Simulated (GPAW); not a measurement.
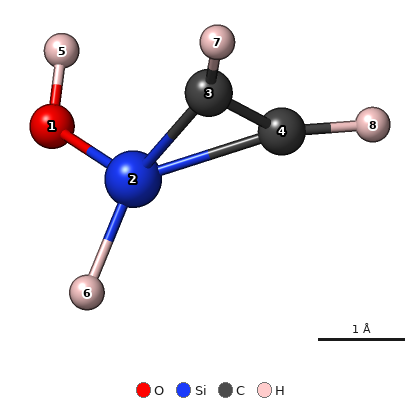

**Figure 1.** The structure (ball-and-stick view, seen at a tilt; atoms are numbered from 1 in the order of the input).

## C2H4OSi: calculation of the molecule and its ions

The run: calculation of the molecule and its ions of C2H4OSi. Method and program: PBE/dzp, scalar-relativistic datasets (GPAW 26.7.0).

The geometry comes from this level: GFN2-xTB.

**Input file (ipea.py)**
```python
from ase import Atoms
from gpaw import GPAW

# Geometry
mol = Atoms(['O', 'Si', 'C', 'C', 'H', 'H', 'H', 'H'],
    positions=[[ -0.430300,   1.673900,  -0.989550],
               [  0.262860,   0.732550,   0.142540],
               [  0.599440,  -1.085730,  -0.056900],
               [ -0.447020,  -0.871510,   0.759730],
               [ -1.026950,   1.330660,  -1.648720],
               [  1.040850,   1.689570,   0.885490],
               [  1.112510,  -1.963190,  -0.415810],
               [ -1.111380,  -1.506240,   1.323230]])
mol.center(vacuum=4.5)

energies = {}
for name, charge, unpaired in [('neutral', 0, 0), ('oxidised', 1, 1)]:
    mol.set_initial_magnetic_moments([unpaired / len(mol)] * len(mol))
    calculator = GPAW(mode='lcao',
                      basis='dzp',
                      h=0.22,
                      xc='PBE',
                      charge=charge,
                      occupations={'name': 'fermi-dirac', 'width': 0.0, 'fixmagmom': unpaired > 0},
                      maxiter=100,
                      symmetry='off',
                      txt=f'{name}.txt')
    mol.calc = calculator
    energies[name] = mol.get_potential_energy()
    print(f'{name:10} {energies[name]:12.5f} eV')

ip = energies['oxidised'] - energies['neutral']
print(f'Vertical IP: {ip:.3f} eV')
```

Launched with:
```bash
python ipea.py > ipea.log
```

**Output**
```
neutral       -40.60726 eV
oxidised      -31.68485 eV
Vertical IP: 8.922 eV
```

**Key numbers**

```csv
quantity,value
outcome,converged
ionisation energy,8.92 eV
hardware,"1 thread of AMD EPYC (Zen 3), 12 GiB of memory available, shared host"
wall time,29 s
peak memory,0.69 GiB
```

On so coarse a grid the energy depends on the position of the molecule, which gives spurious forces.
